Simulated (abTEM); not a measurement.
# Simulated microscope pictures of CsGeBr₃ along [001]

CsGeBr₃ in the cubic space group Pm3̄m, with a = 5.575 Å. Multislice simulation (abTEM) with 100 keV electrons focused to a probe of 21 mrad half-angle, through 22 Å of crystal along [001], with the atoms at rest. The potential is that of free atoms plus the change by bonding from a PBE density from GPAW (a 450 eV cutoff and 4 × 4 × 4 k-points). The annular bright-field detector collects from 10 to 21 mrad. Symbols in the lower left quarter mark the atom columns.

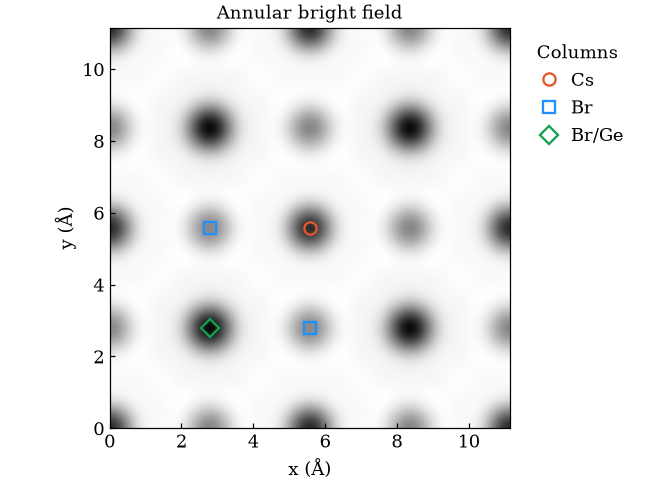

In the annular bright field atoms are dark: the Br/Ge column lies about 66 % under the open gap, Cs about 57 % and Br about 33 %. In the length of one repeat the Br/Ge column holds two atoms and the Cs column one.

Whether CsGeBr₃ takes this structure at room conditions isn't tested here.

The run (abTEM, STEM image, CsGeBr3) took 5.3 s on 1 thread of Arm Neoverse V2, shared host.
